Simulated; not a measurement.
# 1T-CaBr₂ bilayer: how its atoms lie

1T-CaBr₂ bilayer; a = 4.234 Å in the plane. This is the relaxed structure, by r²SCAN with D4 dispersion.

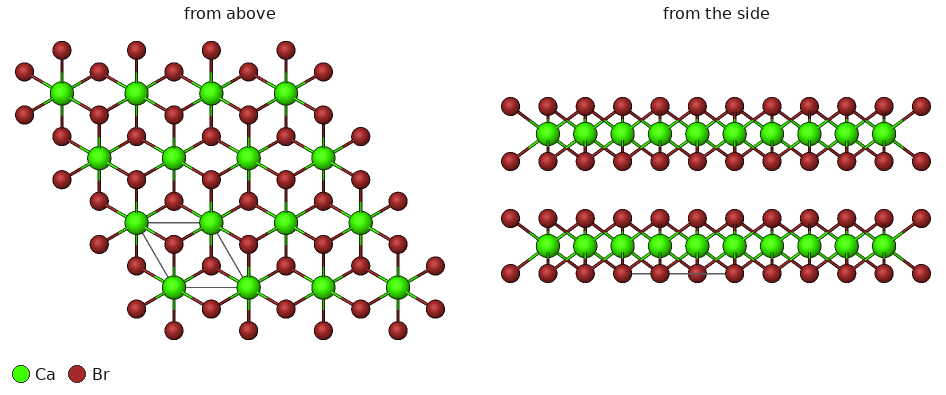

Two layers lie on one another. The gap between them, from the highest nuclei of one to the lowest of the next, measures 3.23 Å, and no bonds cross it. The closest atoms on its two sides are 4.05 Å apart. Each Ca has six Br neighbours, 2.90 Å away, at the corners of an octahedron. Seen from above, the upper and lower neighbours of Ca show at different places, turned by about 60°, which tells the octahedron from a prism.

The run (cell relaxation, r2SCAN-D4, CaBr2, 6 atoms, k-mesh 12×12×1, cutoff 500 eV) took 2.3 min on 4 threads of Arm Neoverse V1, shared host.
